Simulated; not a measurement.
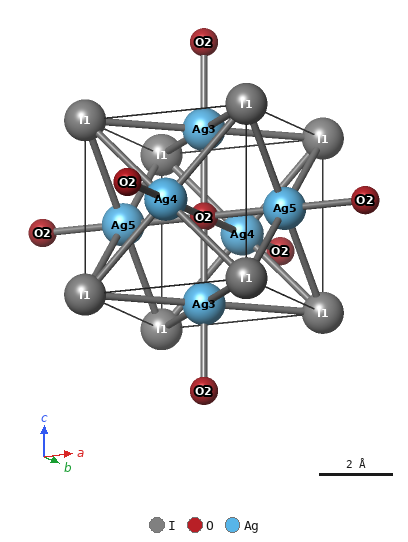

*The structure (ball-and-stick view of the cell of the calculation, seen at an oblique angle; bonded neighbours outside the cell are drawn too; atoms are numbered from 1 in the order of the input). An atom can appear more than once, as a periodic image.*

# Single-point calculation of Ag3IO

- system: Ag3IO (Pm-3m, 5 atoms in the cell)
- method: DFT PBEsol, scalar-relativistic, plane waves, PAW, no spin polarisation

Figures and captions count atoms from 1; the log counts them from 0 in places.

## Output
```
Engine: dft, aarch64-unknown-linux-gnu
Pseudopotentials: kind: paw
Pseudopotential: I, paw, valence charge 17, recommended cutoff 420 eV (normal), I.paw
Pseudopotential: O, paw, valence charge 6, recommended cutoff 420 eV (normal), O.paw
Pseudopotential: Ag, paw, valence charge 19, recommended cutoff 420 eV (normal), Ag.paw
Functional definition: PBEsol
  exchange = pbesol_x
  correlation = pbesol_c
Crystal: 5 atoms, lattice volume = 120.805 Å³
Basis set: ecut = 420 eV, 2373 PW (Γ), exchange–correlation on 72×72×72 points (8 copies of the dense FFT grid, shifted against one another)
Bands: 48, of which v1, the nominal top of the filled ones, is band 40 counted from 1 (39 counted from 0)
Symmetry: 48 space group operations
Space group: Pm-3m (ITA 221), of the structure as read, at distance tolerance 4.9e-5 Å
k-points: 10 of 64
Non-local potential: I, projectors of the file, l = 0: 2, l = 1: 2, l = 2: 2, l = 3: 2
Non-local potential: O, projectors of the file, l = 0: 2, l = 1: 2, l = 2: 1
Non-local potential: Ag, projectors of the file, l = 0: 3, l = 1: 2, l = 2: 2, l = 3: 1
PAW form: soft (Blöchl's): semilocal exchange-correlation on the pseudo side does not see the compensation charge
PAW frozen core: I, regenerated for the run's functional, and the local potential with it (the file was generated under x = pbe(κ = 0.804, μ = 0.2195149727645171), c = pbe(β = 0.06672455060314922))
PAW frozen core: O, regenerated for the run's functional, and the local potential with it (the file was generated under x = pbe(κ = 0.804, μ = 0.2195149727645171), c = pbe(β = 0.06672455060314922))
PAW frozen core: Ag, regenerated for the run's functional, and the local potential with it (the file was generated under x = pbe(κ = 0.804, μ = 0.2195149727645171), c = pbe(β = 0.06672455060314922))
PAW one-centre angular grid: I, 590 points (default); XC on 64 Gauss nodes
PAW one-centre angular grid: O, 110 points (default); XC on 64 Gauss nodes
PAW one-centre angular grid: Ag, 590 points (default); XC on 64 Gauss nodes
Initial density: superposition of atomic densities (neutral atoms: chi_scale 0, normalization atom), corrected by the library's trained network
Initial wavefunctions: pseudopotential atomic-orbital guess
Functional: x = pbesol(κ = 0.804, μ = 0.12345679012345678), c = pbesol(β = 0.046)
SCF iter   1: F=—  HF=-30556.281606 eV  |F-HF|=—  |Δ(HF+E_count)|=         —  Δρ=9.63e-3  dr2=1.09e-1  ethr=1.77e-3  ⟨swp⟩=6.9  Hψ=1764  notcnv=0  defer=1
preconditioner: auto → LDOS  [insulator: Δε(μ)=0.693 eV  Ē_g=8.407 eV  σ=0.050 eV  W_gap=0.83  n_scr=32 (ndim 8)  ℏωp=22.9 eV  f_vac=0.020  D(μ)=1.33/eV (n_scr^D=6)  ε∞_Penn≈8.4  β→1.0]
SCF iter   2: F=—  HF=-30556.293975 eV  |F-HF|=—  |Δ(HF+E_count)|=   1.24e-2  Δρ=1.14e-2  dr2=1.35e-1  ethr=1.36e-4  ⟨swp⟩=3.0  Hψ=1036  notcnv=0  defer=17
SCF iter   3: F=—  HF=-30556.256901 eV  |F-HF|=—  |Δ(HF+E_count)|=   3.71e-2  Δρ=1.46e-3  dr2=1.85e-3  ethr=1.36e-4  ⟨swp⟩=2.0  Hψ=873  notcnv=0  defer=17
SCF iter   4: F=—  HF=-30556.256310 eV  |F-HF|=—  |Δ(HF+E_count)|=   5.91e-4  Δρ=1.75e-4  dr2=3.84e-5  ethr=2.31e-6  ⟨swp⟩=2.0  Hψ=833  notcnv=0  defer=7
automatic band count: iteration 4 solves 47 bands in place of 48: the levels show a gap, and the empty bands left out lie too high to hold charge; the band table lists the bands solved (type scf.n_extra_bands for more)
SCF iter   5: F=—  HF=-30556.256291 eV  |F-HF|=—  |Δ(HF+E_count)|=   1.85e-5  Δρ=2.43e-5  dr2=6.30e-7  ethr=4.80e-8  ⟨swp⟩=2.0  Hψ=694  notcnv=0  defer=7
SCF iter   6: F=-30556.256291 eV  HF=-30556.256291 eV  |F-HF|=8.75e-8  |Δ(HF+E_count)|=   2.57e-7  Δρ=7.62e-6  dr2=6.86e-8  ethr=1.25e-10  ⟨swp⟩=9.2  Hψ=2120  notcnv=0
SCF 1 converged in 6 iterations: F = -30556.256291 eV  dr2 = 6.86e-8
  greatest PAW one-centre occupation: 1.001 electrons in one spin orbital (limit 2), on the Ag atom at site 4 (counted from 0), in its partial waves of l = 0
```

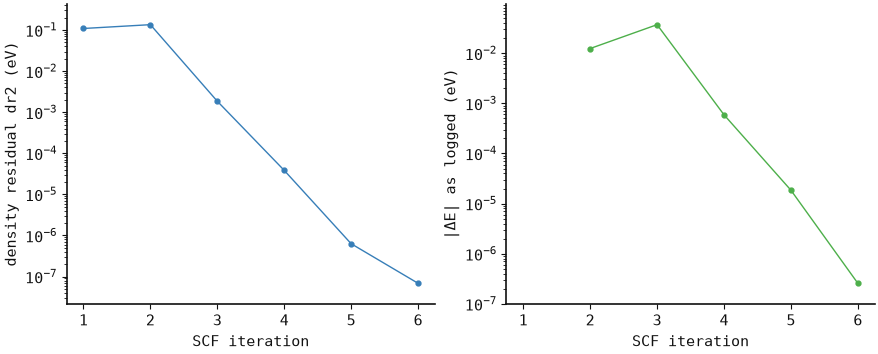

*Convergence of the self-consistent field: density residual dr2 and size of the energy change against the SCF iteration.*

The residual falls almost steadily, with no more than small rises.

```
SCF converged after 6 iterations
Free energy (F): -30556.256291 eV
Harris-Foulkes:  -30556.256291 eV  (|F-HF|=8.75e-8)
Internal energy: -30556.254634 eV  (E = F + TS)
E sigma→0 (E₀):  -30556.255463 eV
Entropy (-TS):   -0.001656 eV (-0.331 meV/atom)
Fermi energy:    8.221399 eV
--- Per-component energies (eV) ---
  E_band       = -1452.657675
  E_kinetic    = 1934.676312
  E_local      = -10874.735854  (includes V_loc(G=0)·N_el)
  E_nonlocal   = 216.963962
  E_hartree    = 4938.482234
  E_xc         = -739.686046
  E_vxc        = -909.619706  (∫ρ·V_xc dr)
  E_paw        = -16399.297710  (= ΣΔE_a)
  E_vpaw       = -1696.916461  (= ΣTr[D̂ρ^β])
  E_aug_tail   = 0.003115  (compensation charges beyond the density's cutoff)
  E_ewald      = -9634.076296
  E_core_change = 1.415647  (= ΣΔE_core)
  E_smearing   = -0.001656  (= −TS)
  E_closure    = -0.000000  (closes the sum)
  Σ components = -30556.256291   (vs F -30556.256291, Δ=0.00e0)
--- Forces (eV/Å), atoms counted from 1 ---
  atom   1  I     -0.00000000     0.00000000     0.00000000
  atom   2  O      0.00000000     0.00000000     0.00000000
  atom   3  Ag     0.00000000     0.00000000     0.00000000
  atom   4  Ag     0.00000000    -0.00000000     0.00000000
  atom   5  Ag     0.00000000     0.00000000     0.00000000
  max |Σ_I F_I| component: 4.11e-28 eV/Å
--- Stress (GPa, compression-positive) ---
      -10.051975       0.000000       0.000000
        0.000000     -10.051975       0.000000
        0.000000       0.000000     -10.051975
  P = ⅓ Tr σ = -10.0520 GPa (-100.520 kbar)
--- Band table (eV; the first three rows and the last of 10) ---
  k-point 0: bands = ["-81.7878", "-81.7870", "-81.7870", "-45.3572", "-45.3572", "-45.3572", "-45.3559", "-45.3559", "-45.3559", "-45.2721", "-45.2721", "-45.2721", "-36.4743", "-36.4743", "-36.4740", "-36.4740", "-36.4740", "-8.0679", "-4.0463", "5.1261", "5.1261", "5.1261", "5.2008", "5.2008", "5.5715", "5.5715", "5.5715", "5.7271", "5.7271", "5.7271", "5.8596", "5.9726", "5.9726", "6.1056", "6.2723", "6.2723", "6.2723", "6.6444", "6.6444", "6.6444", "7.3732", "11.3149", "11.3149", "14.9979", "14.9979", "14.9979", "16.3362"]
  k-point 1: bands = ["-81.7877", "-81.7871", "-81.7870", "-45.3571", "-45.3570", "-45.3570", "-45.3560", "-45.3560", "-45.3559", "-45.2723", "-45.2722", "-45.2722", "-36.4743", "-36.4743", "-36.4740", "-36.4740", "-36.4740", "-8.0412", "-4.0098", "4.5725", "4.8818", "5.0350", "5.0350", "5.1698", "5.2029", "5.2029", "5.3320", "5.5254", "5.6813", "5.8442", "5.8442", "5.9717", "6.0232", "6.2724", "6.4108", "6.5454", "6.5510", "6.5510", "6.9104", "6.9104", "8.9603", "11.5688", "11.6215", "14.1440", "14.1440", "14.3543", "14.9752"]
  k-point 2: bands = ["-81.7875", "-81.7873", "-81.7870", "-45.3570", "-45.3565", "-45.3565", "-45.3564", "-45.3564", "-45.3559", "-45.2725", "-45.2723", "-45.2723", "-36.4743", "-36.4743", "-36.4740", "-36.4740", "-36.4740", "-8.0142", "-3.9723", "4.1499", "4.3040", "4.9129", "4.9129", "5.0821", "5.0821", "5.2232", "5.5266", "5.5987", "5.6259", "5.7922", "5.7922", "5.8604", "5.9892", "6.2725", "6.4557", "6.6459", "6.8353", "6.8353", "7.1456", "7.1456", "10.7672", "10.8428", "12.1900", "12.8880", "13.3743", "13.3743", "15.8781"]
  k-point 9: bands = ["-81.7873", "-81.7873", "-81.7873", "-45.3604", "-45.3604", "-45.3604", "-45.3525", "-45.3525", "-45.3525", "-45.2809", "-45.2683", "-45.2683", "-36.4743", "-36.4743", "-36.4740", "-36.4740", "-36.4740", "-7.9098", "-3.8836", "3.8570", "3.8570", "3.8570", "5.3989", "5.3989", "5.3989", "5.4783", "5.4783", "5.4783", "5.5098", "5.5995", "5.5995", "5.5995", "5.8248", "5.8248", "6.1658", "6.1658", "6.1658", "7.6421", "7.6421", "7.6421", "11.6285", "11.6285", "11.6285", "13.1797", "14.0995", "14.0995", "14.0995"]
```

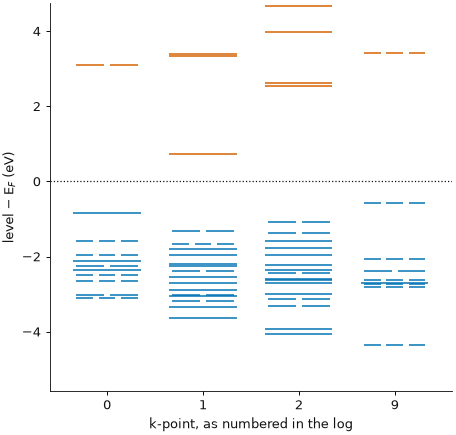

*Kohn–Sham levels near the Fermi level (dotted) at the few k-points that the log prints; levels within 0.02 eV of each other stand side by side.*

The system is metallic on the full mesh.

The run was set up as follows.

## Input
```yaml
crystal:
  lattice:
    - [4.943427488, 0.0, 0.0]
    - [0.0, 4.943427488, 0.0]
    - [0.0, 0.0, 4.943427488]
  atoms:
    - { symbol: I, position: [0.0, 0.0, 0.0] }
    - { symbol: O, position: [0.5, 0.5, 0.5] }
    - { symbol: Ag, position: [0.5, 0.5, 0.0] }
    - { symbol: Ag, position: [0.5, 0.0, 0.5] }
    - { symbol: Ag, position: [0.0, 0.5, 0.5] }
basis:
  ecutwfc: 420
kpoints:
  mp_grid: { grid: [4, 4, 4] }
hamiltonian:
  xc: pbesol
scf:
  occupations: { method: gaussian, width: 0.05 }
output:
  forces: true
  stress: true
  eigenvalues: true
```

Launched with:
```bash
dft run input.yaml --threads 1 --pin off --max-ram 1228MiB --backend cpu --events-out ev --progress --plain --runs-dir out
```

## Key numbers

- outcome: converged
- space group (tolerance 0.01 Å): Pm-3m (221)
- electrons treated: 80
- free energy: −30556.2563 eV
- Fermi energy: 8.221 eV
- gap on the k-point mesh: none (metallic)
- pressure: −10.05 GPa
- largest force (length of the vector): under 0.001 eV/Å
- hardware: 1 thread of Arm Neoverse N1, 54 GiB of memory available, shared host
- wall time: 6.9 s
- peak memory: 0.38 GiB

## Notes

The cell is under a tension of 10.1 GPa at this level, so it is not at its equilibrium volume.
